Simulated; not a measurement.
# NaS7: from a guess to a relaxed structure

Where does this trial cell of NaS7 go when cell and atoms are let free?

Program: an electronic-structure code. Level of theory: DFT PBE, scalar-relativistic, plane waves, PAW. These are calculated values, not measurements.

2 further runs of the same task are left out: 1 that didn't finish, 1 set aside as unsound or not needed.

**1. Starting point**

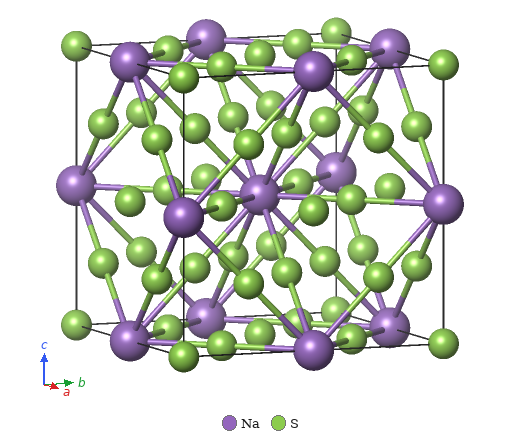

Start, viewed slightly off an axis; sodium purple, sulfur green. Atoms on the faces are drawn again on the opposite ones. The cell drawn here is the conventional one.

As a file:

```cif
data_structure
_symmetry_space_group_name_H-M 'Fm-3m'
_symmetry_Int_Tables_number 225
_cell_length_a 8.9670
_cell_length_b 8.9670
_cell_length_c 8.9670
_cell_angle_alpha 90.000
_cell_angle_beta 90.000
_cell_angle_gamma 90.000
_cell_volume 721.02
loop_
_atom_site_label
_atom_site_type_symbol
_atom_site_symmetry_multiplicity
_atom_site_Wyckoff_symbol
_atom_site_fract_x
_atom_site_fract_y
_atom_site_fract_z
_atom_site_occupancy
Na1 Na 4 b 0.50000 0.00000 0.00000 1
S1 S 24 d 0.00000 0.75000 0.75000 1
S2 S 4 a 0.00000 0.00000 0.00000 1
```

Recipe of the guess: random cell by space group and Wyckoff sites (Fm-3m, No. 225). The dimensions are guesses.

**2. Probe: one point on a coarse mesh**

input.yaml

```yaml
crystal:
  lattice:
    - [0.0, 4.48352094, 4.48352094]
    - [4.48352094, 0.0, 4.48352094]
    - [4.48352094, 4.48352094, 0.0]
  atoms:
    - { symbol: Na, position: [0.5, 0.5, 0.5] }
    - { symbol: S, position: [0.5, 0.0, 0.0] }
    - { symbol: S, position: [0.0, 0.5, 0.5] }
    - { symbol: S, position: [0.0, 0.5, 0.0] }
    - { symbol: S, position: [0.5, 0.0, 0.5] }
    - { symbol: S, position: [0.0, 0.0, 0.5] }
    - { symbol: S, position: [0.5, 0.5, 0.0] }
    - { symbol: S, position: [0.0, 0.0, 0.0] }
basis:
  ecutwfc: 420
kpoints:
  mp_grid: { grid: [4, 4, 4] }
hamiltonian:
  xc: pbe
scf:
  occupations: { method: gaussian, width: 0.1 }
  lower_state_search: "off"
output:
  forces: true
  stress: true
  eigenvalues: true
```

Command:

```sh
dft run input.yaml --threads 1 --pin off --max-ram 2048MiB --backend cpu --events-out ev --progress --plain --runs-dir out
```

The log of the run, shortened:

```text
[...]
SCF converged after 7 iterations
Free energy (F): -7792.366020 eV
[...]
E sigma→0 (E₀):  -7792.344043 eV
Entropy (-TS):   -0.043953 eV (-5.494 meV/atom)
Fermi energy:    3.956404 eV
[...]
--- Forces (eV/Å), atoms counted from 1 ---
  atom   1  Na     0.00000000     0.00000000    -0.00000000
  atom   2  S      0.00000000     0.00000000     0.00000000
  atom   3  S      0.00000000    -0.00000000     0.00000000
  atom   4  S      0.00000000     0.00000000    -0.00000000
  atom   5  S      0.00000000     0.00000000    -0.00000000
  atom   6  S      0.00000000    -0.00000000     0.00000000
  atom   7  S      0.00000000    -0.00000000     0.00000000
  atom   8  S     -0.00000000     0.00000000    -0.00000000
[...]
--- Stress (GPa, compression-positive) ---
      -10.363978       0.000000       0.000000
        0.000000     -10.363978       0.000000
        0.000000      -0.000000     -10.363978
  P = ⅓ Tr σ = -10.3640 GPa (-103.640 kbar)
--- Band table (eV; the first three rows and the last of 8) ---
[...]
```

It took 3.1 s on 1 thread of Arm Neoverse V1, shared host; peak memory 0.38 GiB.

Read-out: pressure -10.4 GPa, largest force 0.00 eV/Å, gap on this mesh none (metal). A guess like this is first relaxed loosely on the coarse mesh.

**3. A loose first relaxation**

Edit input.yaml of step 2 so:

```diff
@@ -27 +27,6 @@
   eigenvalues: true
+relax:
+  adjacent_minimum: "off"
+  f_tol: 0.04
+  max_steps: 70
+  cell: { stress_tol: 0.4 }
```

Command:

```sh
dft run input.yaml --threads 1 --pin off --max-ram 2048MiB --backend cpu --events-out ev --progress --plain --runs-dir out
```

The log of the run:

```text
Warning: RAYON_NUM_THREADS=1 ignored (pool sized by the plan → 1); use --threads N
Engine: dft, aarch64-unknown-linux-gnu
Pseudopotentials: kind: paw
Pseudopotential: Na, paw, valence charge 9, recommended cutoff 420 eV (normal), Na.paw
Pseudopotential: S, paw, valence charge 6, recommended cutoff 420 eV (normal), S.paw
Functional definition: PBE
  parameter kappa = 0.804
  parameter beta = 0.06672455060314922
  exchange = pbe_x(kappa = kappa, mu = beta*pi^2/3)
  correlation = pbe_c(beta = beta)
Crystal: 8 atoms, lattice volume = 180.255 Å³
Basis set: ecut = 420 eV, 3527 PW (Γ), exchange–correlation on 90×90×90 points (8 copies of the dense FFT grid, shifted against one another)
Bands: 34, of which v1, the nominal top of the filled ones, is band 26 counted from 1 (25 counted from 0)
Symmetry: 48 space group operations
Space group: Fm-3m (ITA 225), of the structure as read, at distance tolerance 5.6e-5 Å
k-points: 8 of 64
Non-local potential: Na, projectors of the file, l = 0: 3, l = 1: 2, l = 2: 1
Non-local potential: S, projectors of the file, l = 0: 2, l = 1: 2, l = 2: 2
PAW form: soft (Blöchl's): semilocal exchange-correlation on the pseudo side does not see the compensation charge
PAW one-centre angular grid: Na, 110 points (default); XC on 64 Gauss nodes
PAW one-centre angular grid: S, 110 points (default); XC on 64 Gauss nodes
Initial density: superposition of atomic densities (neutral atoms: chi_scale 0, normalization atom), corrected by the library's trained network
Initial wavefunctions: pseudopotential atomic-orbital guess
Functional: x = pbe(κ = 0.804, μ = 0.2195149727645171), c = pbe(β = 0.06672455060314922)
SCF iter   1: F=—  HF=-7792.388920 eV  |F-HF|=—  |Δ(HF+E_count)|=         —  Δρ=7.09e-3  dr2=2.42e-1  ethr=1.77e-3  ⟨swp⟩=9.5  Hψ=1240  notcnv=0
preconditioner: auto → Kerker (q_TF=auto, 2.211 Å⁻¹)  [metal: Δε(μ)=0.075 eV  Ē_g=7.193 eV  σ=0.100 eV  W_gap=0.40  n_scr=26 (ndim 8)  ℏωp=18.1 eV  f_vac=0.000  D(μ)=7.49/eV (n_scr^D=58)]
SCF iter   2: F=—  HF=-7792.372430 eV  |F-HF|=—  |Δ(HF+E_count)|=   1.65e-2  Δρ=3.83e-3  dr2=7.47e-2  ethr=4.74e-4  ⟨swp⟩=1.0  Hψ=336  notcnv=0
SCF iter   3: F=—  HF=-7792.365883 eV  |F-HF|=—  |Δ(HF+E_count)|=   6.55e-3  Δρ=2.99e-4  dr2=1.94e-4  ethr=1.46e-4  ⟨swp⟩=1.0  Hψ=260  notcnv=0
SCF iter   4: F=—  HF=-7792.365974 eV  |F-HF|=—  |Δ(HF+E_count)|=   9.11e-5  Δρ=7.57e-5  dr2=2.74e-5  ethr=3.79e-7  ⟨swp⟩=2.0  Hψ=420  notcnv=0
SCF iter   5: F=—  HF=-7792.366021 eV  |F-HF|=—  |Δ(HF+E_count)|=   4.68e-5  Δρ=2.45e-5  dr2=2.69e-6  ethr=5.38e-8  ⟨swp⟩=2.0  Hψ=287  notcnv=0
SCF iter   6: F=—  HF=-7792.366020 eV  |F-HF|=—  |Δ(HF+E_count)|=   4.36e-7  Δρ=1.36e-5  dr2=8.29e-7  ethr=5.27e-9  ⟨swp⟩=2.0  Hψ=292  notcnv=0
SCF iter   7: F=-7792.366020 eV  HF=-7792.366020 eV  |F-HF|=2.83e-8  |Δ(HF+E_count)|=   2.36e-7  Δρ=4.26e-6  dr2=6.44e-8  ethr=1.96e-10  ⟨swp⟩=8.0  Hψ=1229  notcnv=0
SCF 1 converged in 7 iterations: F = -7792.366020 eV  dr2 = 6.44e-8
relax step   1: F+E_penalty+E_count = -7792.36601982 eV  Δ(F+E_penalty+E_count) = +0.000e0 eV  max|allowed force component| = 6.697e-29 eV/Å  Δτ_max = 0.0000 Å  P = -10.364 GPa  Ω = 180.255 Å³  (7 SCF iters, dr2 threshold 1.00e-7 eV, accepted)
Crystal: 8 atoms, lattice volume = 155.157 Å³
Basis set: ecut = 420 eV, 3071 PW (Γ), exchange–correlation on 90×90×90 points (8 copies of the dense FFT grid, shifted against one another)
Initial density: handed on by an earlier stage of this run
Initial wavefunctions: those handed on with the density
iter 1 solved again at ethr=2.05e-4 eV; its pass at ethr=3.10e-3 eV (dr2=1.04e-1 eV) is discarded
SCF iter   1: F=—  HF=-7793.852225 eV  |F-HF|=—  |Δ(HF+E_count)|=         —  Δρ=5.03e-3  dr2=1.05e-1  ethr=2.05e-4  ⟨swp⟩=1.0  Hψ=1381  notcnv=0
preconditioner: auto → Kerker (q_TF=auto, 2.267 Å⁻¹)  [metal: Δε(μ)=0.059 eV  Ē_g=7.741 eV  σ=0.100 eV  W_gap=0.32  n_scr=26 (ndim 8)  ℏωp=19.5 eV  f_vac=0.000  D(μ)=7.93/eV (n_scr^D=64)]
SCF iter   2: F=—  HF=-7793.834212 eV  |F-HF|=—  |Δ(HF+E_count)|=   1.80e-2  Δρ=2.80e-3  dr2=4.52e-2  ethr=2.05e-4  ⟨swp⟩=1.0  Hψ=272  notcnv=0
SCF iter   3: F=—  HF=-7793.819675 eV  |F-HF|=—  |Δ(HF+E_count)|=   1.45e-2  Δρ=1.08e-3  dr2=5.79e-3  ethr=8.86e-5  ⟨swp⟩=1.5  Hψ=298  notcnv=0
SCF iter   4: F=—  HF=-7793.817379 eV  |F-HF|=—  |Δ(HF+E_count)|=   2.30e-3  Δρ=5.40e-4  dr2=6.88e-4  ethr=1.13e-5  ⟨swp⟩=2.5  Hψ=413  notcnv=0
SCF iter   5: F=—  HF=-7793.817262 eV  |F-HF|=—  |Δ(HF+E_count)|=   1.17e-4  Δρ=1.24e-4  dr2=3.08e-5  ethr=1.35e-6  ⟨swp⟩=2.0  Hψ=451  notcnv=0
SCF iter   6: F=-7793.817278 eV  HF=-7793.817278 eV  |F-HF|=1.34e-7  |Δ(HF+E_count)|=   1.61e-5  Δρ=1.80e-5  dr2=4.66e-7  ethr=1.57e-9  ⟨swp⟩=5.4  Hψ=1331  notcnv=0
SCF 2 converged in 6 iterations: F = -7793.817278 eV  dr2 = 4.66e-7
relax step   2: F+E_penalty+E_count = -7793.81727804 eV  Δ(F+E_penalty+E_count) = -1.451e0 eV  max|allowed force component| = 4.364e-29 eV/Å  Δτ_max = 0.0000 Å  P = -7.555 GPa  Ω = 155.157 Å³  energy of the carried Pulay correction = +3.964e-4 eV  (6 SCF iters, dr2 threshold 8.00e-7 eV, accepted)
Crystal: 8 atoms, lattice volume = 132.504 Å³
Basis set: ecut = 420 eV, 2637 PW (Γ), exchange–correlation on 90×90×90 points (8 copies of the dense FFT grid, shifted against one another)
iter 1 solved again at ethr=1.72e-4 eV; its pass at ethr=3.10e-3 eV (dr2=8.78e-2 eV) is discarded
SCF iter   1: F=—  HF=-7794.468487 eV  |F-HF|=—  |Δ(HF+E_count)|=         —  Δρ=5.33e-3  dr2=8.77e-2  ethr=1.72e-4  ⟨swp⟩=1.0  Hψ=1382  notcnv=0
preconditioner: auto → Kerker (q_TF=auto, 2.327 Å⁻¹)  [metal: Δε(μ)=0.054 eV  Ē_g=8.440 eV  σ=0.100 eV  W_gap=0.28  n_scr=26 (ndim 8)  ℏωp=21.2 eV  f_vac=0.000  D(μ)=7.51/eV (n_scr^D=64)]
SCF iter   2: F=—  HF=-7794.451659 eV  |F-HF|=—  |Δ(HF+E_count)|=   1.68e-2  Δρ=3.05e-3  dr2=3.84e-2  ethr=1.72e-4  ⟨swp⟩=1.0  Hψ=272  notcnv=0
SCF iter   3: F=—  HF=-7794.438808 eV  |F-HF|=—  |Δ(HF+E_count)|=   1.29e-2  Δρ=1.06e-3  dr2=4.19e-3  ethr=7.53e-5  ⟨swp⟩=2.5  Hψ=432  notcnv=0
SCF iter   4: F=—  HF=-7794.437158 eV  |F-HF|=—  |Δ(HF+E_count)|=   1.65e-3  Δρ=4.85e-4  dr2=4.93e-4  ethr=8.21e-6  ⟨swp⟩=2.0  Hψ=411  notcnv=0
SCF iter   5: F=—  HF=-7794.437085 eV  |F-HF|=—  |Δ(HF+E_count)|=   7.31e-5  Δρ=1.08e-4  dr2=1.82e-5  ethr=9.66e-7  ⟨swp⟩=2.0  Hψ=440  notcnv=0
SCF iter   6: F=-7794.437092 eV  HF=-7794.437092 eV  |F-HF|=9.61e-8  |Δ(HF+E_count)|=   6.64e-6  Δρ=1.57e-5  dr2=2.86e-7  ethr=1.57e-9  ⟨swp⟩=5.2  Hψ=1323  notcnv=0
SCF 3 converged in 6 iterations: F = -7794.437092 eV  dr2 = 2.86e-7
relax step   3: F+E_penalty+E_count = -7794.43709209 eV  Δ(F+E_penalty+E_count) = -6.198e-1 eV  max|allowed force component| = 2.940e-29 eV/Å  Δτ_max = 0.0000 Å  P = -0.023 GPa  Ω = 132.504 Å³  energy of the carried Pulay correction = +8.090e-4 eV  (6 SCF iters, dr2 threshold 8.00e-7 eV, accepted)
Basis set: ecut = 420 eV, 2637 PW (Γ), exchange–correlation on 80×80×80 points (8 copies of the dense FFT grid, shifted against one another)
Initial wavefunctions: pseudopotential atomic-orbital guess (no wavefunctions were taken with the density)
iter 1 solved again at ethr=6.50e-8 eV; its pass at ethr=3.10e-3 eV (dr2=3.31e-5 eV) is discarded
SCF iter   1: F=—  HF=-7794.435607 eV  |F-HF|=—  |Δ(HF+E_count)|=         —  Δρ=1.17e-4  dr2=2.09e-6  ethr=6.50e-8  ⟨swp⟩=3.0  Hψ=2022  notcnv=0
preconditioner: auto → Kerker (q_TF=auto, 2.327 Å⁻¹)  [metal: Δε(μ)=0.081 eV  Ē_g=8.458 eV  σ=0.100 eV  W_gap=0.42  n_scr=26 (ndim 8)  ℏωp=21.2 eV  f_vac=0.000  D(μ)=7.03/eV (n_scr^D=58)]
SCF iter   2: F=—  HF=-7794.435554 eV  |F-HF|=—  |Δ(HF+E_count)|=   5.27e-5  Δρ=5.99e-5  dr2=5.53e-7  ethr=4.09e-9  ⟨swp⟩=2.0  Hψ=304  notcnv=0
SCF iter   3: F=—  HF=-7794.435556 eV  |F-HF|=—  |Δ(HF+E_count)|=   1.88e-6  Δρ=8.00e-6  dr2=2.81e-8  ethr=1.08e-9  ⟨swp⟩=3.0  Hψ=432  notcnv=0
iter 4 did not close the SCF: its close was put off for the readings that it lacked (scf_convergence_deferred on its scf_iter line)
SCF iter   4: F=-7794.435556 eV  HF=-7794.435556 eV  |F-HF|=7.83e-10  |Δ(HF+E_count)|=   3.27e-8  Δρ=1.74e-6  dr2=4.07e-9  ethr=5.51e-11  ⟨swp⟩=2.6  Hψ=439  notcnv=0
iter 5 did not close the SCF: its close was put off for the readings that it lacked (scf_convergence_deferred on its scf_iter line)
SCF iter   5: F=-7794.435556 eV  HF=-7794.435556 eV  |F-HF|=1.46e-10  |Δ(HF+E_count)|=   1.37e-9  Δρ=2.90e-7  dr2=2.20e-10  ethr=7.98e-12  ⟨swp⟩=2.4  Hψ=432  notcnv=0
SCF iter   6: F=-7794.435556 eV  HF=-7794.435556 eV  |F-HF|=1.09e-11  |Δ(HF+E_count)|=  8.19e-11  Δρ=8.46e-8  dr2=2.06e-11  ethr=1.00e-12  ⟨swp⟩=2.0  Hψ=702  notcnv=0
SCF 4 converged in 6 iterations: F = -7794.435556 eV  dr2 = 2.06e-11
relax step   4: F+E_penalty+E_count = -7794.43555593 eV  Δ(F+E_penalty+E_count) = +1.536e-3 eV  max|allowed force component| = 4.976e-29 eV/Å  Δτ_max = 0.0000 Å  P = -0.020 GPa  Ω = 132.504 Å³  stress off target by 2.00e-2 GPa  SCF on the basis re-selected at this cell (its energy is not comparable with the rows above)  (6 SCF iters)
basis re-selected at this cell: Δ(F+E_penalty+E_count) = +1.536e-3 eV, ΔP = +0.003 GPa vs the last step (what re-selecting the basis moved, of the pressure what is left beyond the Pulay correction that the steps carried, after the strain that the cell walked since its last selection, with what the two solves' SCF thresholds leave and, on support functions, any second-order correction that the steps lacked; it is no measure of the basis error at this ecutwfc). The dense FFT grid was sized anew with the basis: this SCF ran on 40×40×40 points, the steps before it on 45×45×45, so part of this shift can come from that change (see relax.cell in the input reference). This SCF's stress stands 2.00e-2 GPa from its target on what of the cell is left free (relax.cell.stress_tol is 4.00e-1 GPa) and its largest allowed force component is 4.98e-29 eV/Å (relax.f_tol is 4.00e-2 eV/Å): within both
SCF converged after 6 iterations
Free energy (F): -7794.435556 eV
Harris-Foulkes:  -7794.435556 eV  (|F-HF|=1.09e-11)
Internal energy: -7794.400405 eV  (E = F + TS)
E sigma→0 (E₀):  -7794.417981 eV
Entropy (-TS):   -0.035151 eV (-4.394 meV/atom)
Fermi energy:    8.023543 eV
--- Per-component energies (eV) ---
  E_band       = -101.385800
  E_kinetic    = 847.954690
  E_local      = -1673.875018  (includes V_loc(G=0)·N_el)
  E_nonlocal   = 320.929485
  E_hartree    = 564.226655
  E_xc         = -710.150494
  E_vxc        = -651.298120  (∫ρ·V_xc dr)
  E_paw        = -4463.595280  (= ΣΔE_a)
  E_vpaw       = -73.550075  (= ΣTr[D̂ρ^β])
  E_aug_tail   = 0.000003  (compensation charges beyond the density's cutoff)
  E_ewald      = -2679.890446
  E_smearing   = -0.035151  (= −TS)
  E_closure    = -0.000000  (closes the sum)
  Σ components = -7794.435556   (vs F -7794.435556, Δ=0.00e0)
--- Forces (eV/Å), atoms counted from 1 ---
  atom   1  Na     0.00000000     0.00000000     0.00000000
  atom   2  S      0.00000000    -0.00000000     0.00000000
  atom   3  S      0.00000000    -0.00000000    -0.00000000
  atom   4  S      0.00000000    -0.00000000    -0.00000000
  atom   5  S      0.00000000    -0.00000000    -0.00000000
  atom   6  S      0.00000000    -0.00000000     0.00000000
  atom   7  S      0.00000000    -0.00000000     0.00000000
  atom   8  S     -0.00000000     0.00000000     0.00000000
  max |Σ_I F_I| component: 7.32e-29 eV/Å
--- Stress (GPa, compression-positive) ---
       -0.019967       0.000000       0.000000
        0.000000      -0.019967       0.000000
        0.000000      -0.000000      -0.019967
  P = ⅓ Tr σ = -0.0200 GPa (-0.200 kbar)
--- Band table (eV; the first three rows and the last of 8) ---
  k-point 0: bands = ["-43.2454", "-15.1854", "-15.1854", "-15.1854", "-7.9834", "-4.5392", "-4.5392", "-4.5392", "-3.6571", "-3.0294", "-3.0294", "0.8441", "1.2564", "1.2564", "1.2564", "2.7368", "2.7368", "2.7368", "7.1247", "7.1247", "7.1247", "8.0010", "8.0010", "8.0010", "9.6447", "9.6447", "9.6818", "9.6818", "9.6818", "10.5771", "10.5771", "10.5771", "10.6831", "13.7607"]
  k-point 1: bands = ["-43.2454", "-15.1871", "-15.1857", "-15.1857", "-7.6543", "-5.3043", "-4.4083", "-4.4083", "-3.8444", "-3.3923", "-3.3923", "1.4204", "1.7959", "1.7959", "2.4435", "2.7970", "3.4286", "3.4286", "6.1319", "6.1319", "6.6829", "7.4018", "7.9803", "7.9803", "8.3423", "8.3423", "8.9004", "9.1589", "9.5235", "9.5235", "10.3619", "10.3619", "11.6130", "14.3696"]
  k-point 2: bands = ["-43.2454", "-15.1889", "-15.1860", "-15.1860", "-6.9114", "-6.4263", "-4.0387", "-4.0387", "-3.9618", "-3.9618", "-3.9470", "2.0088", "2.6035", "2.6112", "2.6112", "4.0265", "4.0265", "5.0414", "5.7631", "5.9358", "6.0040", "6.0040", "6.1109", "6.1109", "8.1336", "8.2075", "8.2195", "8.2195", "9.2863", "9.2863", "10.2034", "10.2034", "13.6255", "14.4436"]
  k-point 7: bands = ["-43.2454", "-15.1878", "-15.1878", "-15.1869", "-6.0589", "-6.0387", "-6.0387", "-5.0582", "-3.5468", "-3.5468", "-3.4343", "2.6433", "3.3546", "3.3546", "4.1001", "4.1781", "4.2250", "4.5331", "4.7690", "4.7690", "6.1339", "6.1339", "6.1802", "7.3355", "7.4353", "7.4583", "7.4583", "7.6357", "8.1852", "8.9934", "8.9934", "9.2909", "15.1874", "15.1874"]
--- Relaxed structure (3 steps of the walk, 3 accepted, 1 SCFs on fresh bases) ---
  F+E_penalty+E_count = -7794.43555593 eV   max|allowed force component| = 4.976e-29 eV/Å   (the final SCF, on the basis selected at the relaxed cell)
  cell:  # Å, volume = 132.5041 Å³
    - [-1.2171171867639269e-33, 4.046377648349999, 4.046377648349999]
    - [4.046377648349999, -8.763641820640344e-34, 4.046377648349999]
    - [4.046377648349999, 4.046377648349999, -9.235361809623257e-35]
  atoms:
    - { symbol: Na, position: [0.5, 0.5, 0.5] }
    - { symbol: S, position: [0.5, 0.0, 0.0] }
    - { symbol: S, position: [0.0, 0.5, 0.5] }
    - { symbol: S, position: [0.0, 0.5, 0.0] }
    - { symbol: S, position: [0.5, 0.0, 0.5] }
    - { symbol: S, position: [-6.709223653897539e-36, -6.709223653897539e-36, 0.5] }
    - { symbol: S, position: [0.5, 0.5, 0.0] }
    - { symbol: S, position: [1.1792904863647964e-35, -1.089100195722455e-35, -9.412300680445847e-36] }
```

Wall time 13 s (1 thread of Arm Neoverse V1, shared host); peak memory 0.4 GiB.

Relaxation path:

```
step  energy from step 1 (eV/cell)  largest force component (eV/Å)  pressure (GPa)  volume (Å³)
   1                        0.0000                          0.0000          -10.36       180.26
   2                       -1.4513                          0.0000           -7.55       155.16
   3                       -2.0711                          0.0000           -0.02       132.50
   4                       -2.0695                          0.0000           -0.02       132.50
```

Step 1 is the start. Step 4 repeats the geometry before it on a plane-wave basis chosen anew for that cell, so its energy need not be comparable with the rows above.

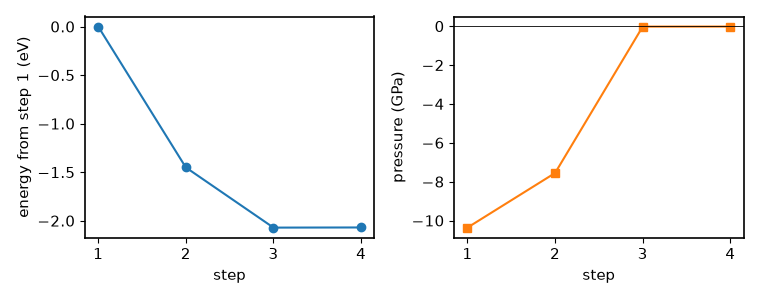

Energy and pressure along the relaxation.

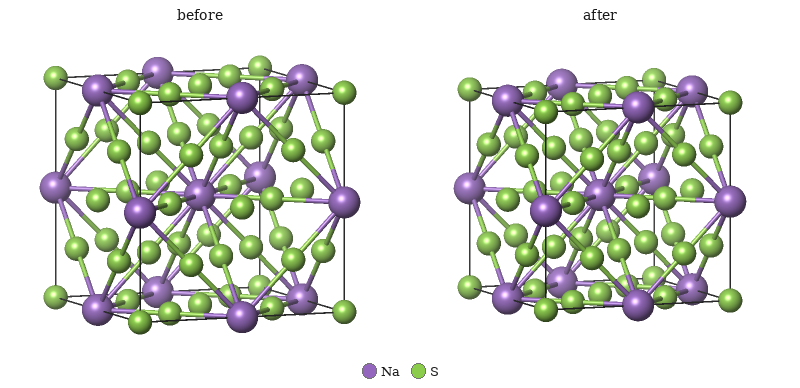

The structure before (left) and after (right) the relaxation, drawn at the same scale.

Lengths and angles in the start's conventional setting:

|  | before | after | change |
| --- | --- | --- | --- |
| a (Å) | 8.967 | 8.093 | -9.8 % |
| b (Å) | 8.967 | 8.093 | -9.8 % |
| c (Å) | 8.967 | 8.093 | -9.8 % |
| volume (Å³/atom) | 22.53 | 16.56 | -26.5 % |
| shortest distance (Å) | 3.170 | 2.861 | -9.8 % |
| space group (0.01 Å) | Fm-3m | Fm-3m | same |

The run keeps the 48 symmetry operations of the start, so it could not have lowered the symmetry.

(Continued in part 2 of 2.)
